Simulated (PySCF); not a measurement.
NMR shielding calculation of C₄H₈O₃Si

- system: C₄H₈O₃Si, SMILES CC(=O)[SiH]1OCCO1
- method: GIAO PBE0/pcSseg-1 NMR shielding, non-relativistic, IEF-PCM chloroform (PySCF 2.14.0)

The geometry comes from this level: PBE0-D3(BJ)/def2-SVP. Figures and captions count atoms from 1; the log counts them from 0 in places.

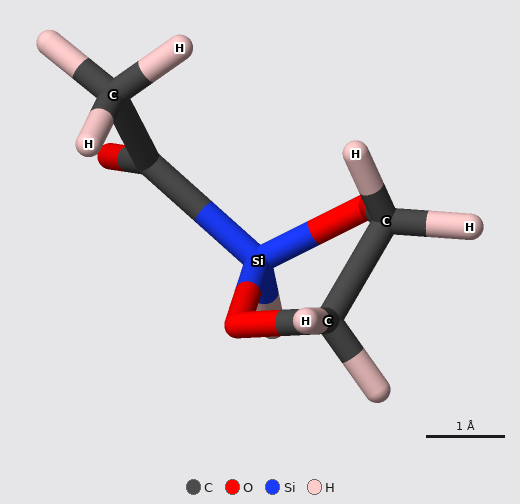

*The structure (stick view, seen at a tilt).*

Bond lengths as drawn: C–C 1.50 to 1.53 Å, C–H 1.10 to 1.11 Å, C–O 1.21 to 1.42 Å, C–Si 1.93 Å, H–Si 1.48 Å and O–Si 1.68 Å.

Input:
```
{"job": {"xc": "PBE0", "basis": "pcSseg-1", "solvent": "chloroform", "kind": "nmr", "pop": true}, "charge": 0, "multiplicity": 1}
C     -2.271537     0.642778     0.196479
C     -1.870588    -0.798829     0.345840
O     -2.671182    -1.708267     0.360774
Si     0.002395    -1.222705     0.497780
O      0.896838    -0.753266    -0.842346
C      1.651075     0.401988    -0.527497
C      1.890178     0.390658     0.987521
O      0.740314    -0.179841     1.587058
H     -1.805418     1.057154    -0.713377
H     -1.881330     1.225262     1.046369
H     -3.364682     0.733805     0.133435
H      0.158754    -2.671335     0.778261
H      2.596977     0.388931    -1.090714
H      1.091936     1.309167    -0.824610
H      2.045880     1.406338     1.383348
H      2.782792    -0.212892     1.236228
```

The first line tells a small driver script what to run in PySCF; the rest is the geometry in Å.

Run on 1 CPU thread, shared host.

Launch command:
```bash
OMP_NUM_THREADS=1 python <driver script> task.json out
```

What the program printed:
```
coarse grid: 14192 points
cycle   1  E = -671.5658844493  dE =  1.169e+00  |g| = 1.098e+00  |ddm| = 3.623e+00
cycle   2  E = -671.1043120541  dE =  4.616e-01  |g| = 1.917e+00  |ddm| = 2.098e+00
cycle   3  E = -671.7770318871  dE = -6.727e-01  |g| = 2.176e-01  |ddm| = 1.474e+00
cycle   4  E = -671.7849822445  dE = -7.950e-03  |g| = 1.002e-01  |ddm| = 1.974e-01
cycle   5  E = -671.7866699650  dE = -1.688e-03  |g| = 2.067e-02  |ddm| = 7.258e-02
cycle   6  E = -671.7867599994  dE = -9.003e-05  |g| = 4.996e-03  |ddm| = 1.874e-02
cycle   7  E = -671.7867651280  dE = -5.129e-06  |g| = 8.616e-04  |ddm| = 4.079e-03
final grid: 133360 points
cycle   8  E = -671.8650956960  dE = -5.889e-06  |g| = 1.594e-02  |ddm| = 2.324e-02
cycle   9  E = -671.8650059088  dE =  8.979e-05  |g| = 2.736e-02  |ddm| = 2.519e-02
cycle  10  E = -671.8651402101  dE = -1.343e-04  |g| = 2.897e-03  |ddm| = 1.675e-02
cycle  11  E = -671.8651417661  dE = -1.556e-06  |g| = 3.370e-04  |ddm| = 1.779e-03
cycle  12  E = -671.8651417829  dE = -1.680e-08  |g| = 1.453e-04  |ddm| = 3.397e-04
cycle  13  E = -671.8651417874  dE = -4.507e-09  |g| = 1.434e-05  |ddm| = 1.244e-04
cycle  14  E = -671.8651417874  dE = -3.774e-11  |g| = 5.541e-06  |ddm| = 1.750e-05
```

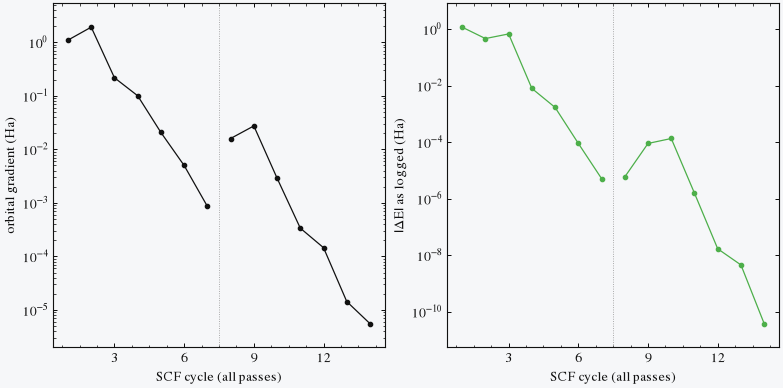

*Convergence of the self-consistent field: orbital gradient and size of the energy change against the SCF cycle. The dotted line marks the change from a coarse to the final integration grid.*

The first 7 cycles use a coarse grid, the final grid takes over at cycle 8, and the field converges after 14 cycles in all.

```
converged SCF energy = -671.8651417874

GIAO shielding tensors (ppm)
atom      isotropic    diamagn.    paramagn.     s11        s22        s33       span
  0 C      146.642     251.403    -104.761    114.046    136.806    189.074     75.028
  1 C      -59.761     257.973    -317.734   -163.886   -112.573     97.177    261.062
  2 O     -479.945     398.711    -878.655  -1301.741   -499.041    360.948   1662.689
  3 Si     373.550     880.958    -507.407    327.371    363.089    430.191    102.820
  4 O      291.010     398.531    -107.521    258.128    275.890    339.012     80.883
  5 C      117.214     246.148    -128.934     87.529    106.488    157.624     70.095
  6 C      117.106     244.716    -127.610     86.394    107.312    157.612     71.218
  7 O      291.972     398.118    -106.147    256.141    280.124    339.651     83.509
  8 H       28.608      31.143      -2.535     24.998     30.028     30.796      5.799
  9 H       28.421      30.320      -1.899     24.658     30.080     30.527      5.869
 10 H       29.157      27.982       1.175     26.140     27.061     34.271      8.131
 11 H       26.769      29.092      -2.324     23.168     23.925     33.213     10.045
 12 H       27.021      28.096      -1.075     23.217     25.186     32.661      9.444
 13 H       27.033      31.172      -4.140     22.836     25.160     33.102     10.266
 14 H       27.012      28.381      -1.369     23.461     25.123     32.450      8.989
 15 H       27.210      27.911      -0.700     22.251     25.328     34.051     11.800
```

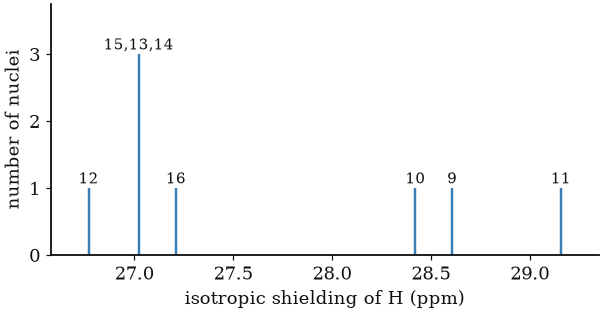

*Isotropic shieldings of the hydrogen nuclei in this fixed geometry, labelled by atom number; shielding grows to the right, so chemical shift grows to the left.*

The least shielded is H12 (26.8 ppm), the most shielded H11 (29.2 ppm).

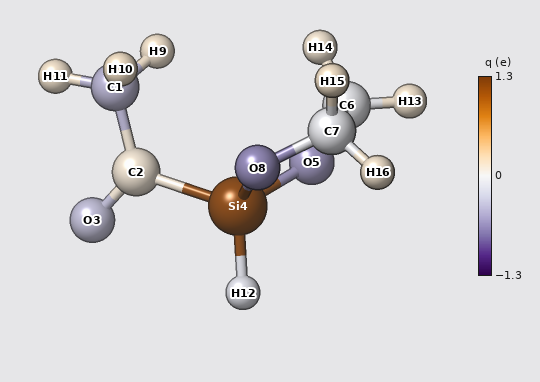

*IAO charges, as the colour of each atom (ball-and-stick view, seen at a tilt; atoms are numbered from 1 in the order of the input).*

By element: C −0.47 to +0.12, O −0.66 to −0.41, Si +1.25 and H −0.13 to +0.17 e.

Summary:

```csv
quantity,value
outcome,converged
total energy,−671.865142 hartree
HOMO,−6.96 eV
LUMO,−1.47 eV
dipole moment,4.52 D
"isotropic shielding, C",−59.8 to 146.6 ppm
"isotropic shielding, O",−479.9 to 292.0 ppm
"isotropic shielding, Si",373.6 ppm
"isotropic shielding, H",26.8 to 29.2 ppm
wall time,35 s
peak memory,1.1 GiB
```

Hardware: one thread of Intel Xeon at 2.7 GHz. The machine was shared with other jobs.
